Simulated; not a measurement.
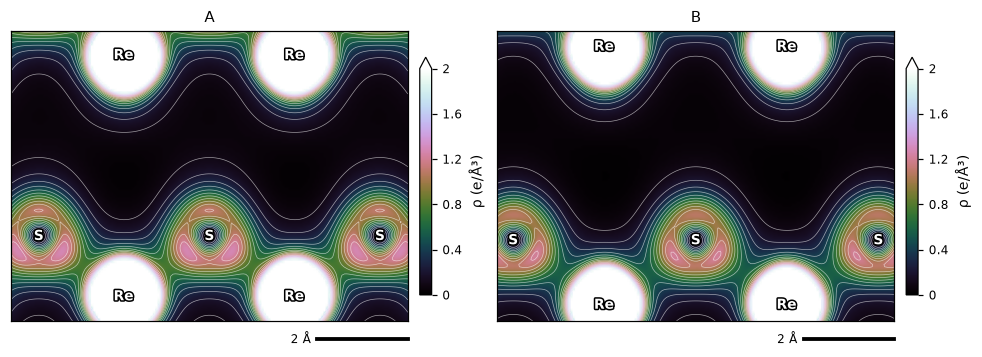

ReS. The valence charge density (pseudo) of two cells that differ in size, on the (011̄) plane of each (indices in the axes of the calculation cell), at one length scale and on one colour scale: B has 23.3 Å³ an atom and A 19.0.

Theory: DFT PBE, scalar-relativistic, plane waves, PAW.

The density is the valence pseudo-density of a PAW calculation; it isn't the true density close to the nuclei.

The larger cell:

```
Re S
1.0
     0.00000    2.85772    2.85772
     2.85772    0.00000    2.85772
     2.85772    2.85772    0.00000
Re S
1 1
Direct
  0.00000 0.00000 0.00000
  0.25000 0.25000 0.25000
```

The smaller cell: a = 3.776 Å, b = 3.776 Å, c = 3.776 Å, α = 60.00°, β = 60.00°, γ = 60.00°.

What does the compression do to the bonding and the properties?

From the larger cell to the smaller, the shortest Re–S contact goes from 2.47 to 2.31 Å, and the density at its midpoint from 0.56 to 0.76 e/Å³; the pressure goes from −25 to −9 GPa.

Run times: of two timed runs behind this (PBE single point; inputs of 2 atoms), the shorter took 2.5 s of wall time and the longer 2.8 s, on one thread of AMD EPYC 9R45 (Zen 5). The hosts were shared, and the program was a development build.
